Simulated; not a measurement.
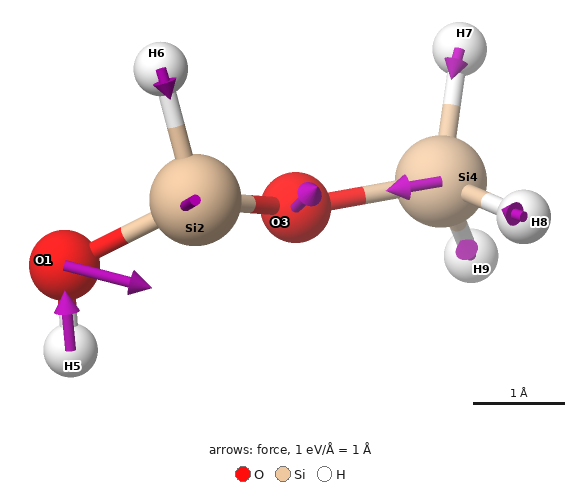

Starting geometry of Si₂H₅O₂ (multiplicity 2) with the computed forces as purple arrows. A ball-and-stick model, seen at a tilt.

The start comes from PBE-D4/def2-SVP.

Method: UKS PBE0-D4/def2-TZVP. (force threshold 0.005 eV/Å; at most 150 steps)

**What follows when this structure is relaxed?**

It isn't relaxed: the largest force vector, on Si2, is 1.12 eV/Å. The final displacements have little in common with the starting forces (cosine between the two patterns 0.23). The energy falls by 8.75 kJ/mol in 20 accepted moves (21 points after the start). Largest force component: 0.8 eV/Å at the start, 0.0019 eV/Å at the end. The line search rejected the trial step at point 9 of the run, counted from 0. The largest move after the best rigid fit is that of H6, 0.19 Å. Largest moves by element: H 0.19 Å, O 0.17 Å, Si 0.09 Å. Some distances before and after: O1–Si2 1.679 → 1.642 Å, Si2–H6 1.516 → 1.492 Å, Si4–H7 1.505 → 1.485 Å, Si4–H8 1.506 → 1.486 Å. Bond angles that change, for instance: Si2–O3–Si4 143.2° → 149.1°, Si2–O1–H5 115.3° → 118.3°. The run took roughly 2.8 core-minutes on a shared host.

Hardware used: 2 threads of AMD EPYC 7R13. The machine was shared with other jobs. The program was a development build.
